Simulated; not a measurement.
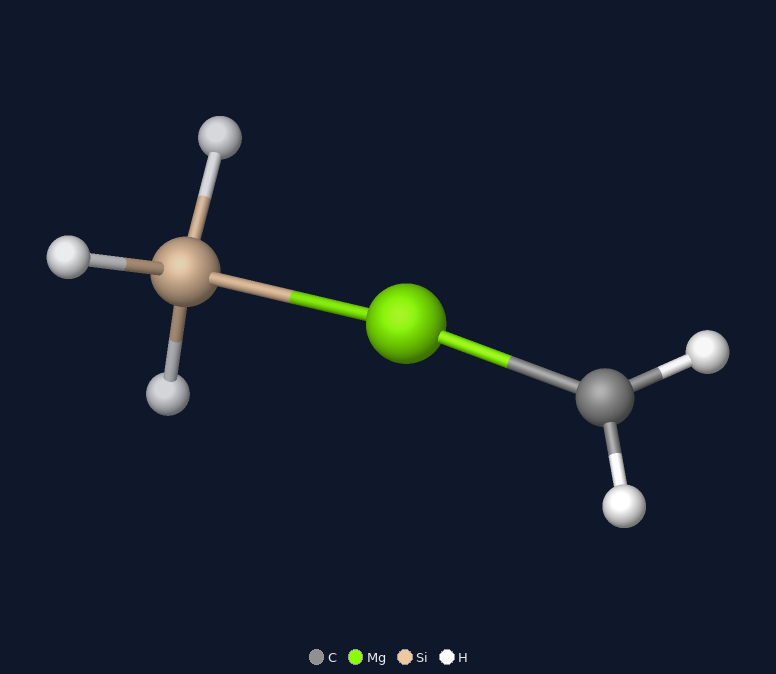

The picture comes from a calculation with the program.

The species has charge +1 and is a spin singlet.

> Which formula does it have?

CH5MgSi(+), 8 atoms: 1 carbon, 5 hydrogen, 1 magnesium and 1 silicon.

> How many bonds of each kind are drawn?

3 Si–H, 2 C–H, 1 C–Mg, 1 Mg–Si. Sticks follow a distance rule.

The run behind this (8 atoms in its input) took 23 s on 2 threads of Intel Xeon at 2.7 GHz. The host was shared, so the time is rough. The program was a development build.
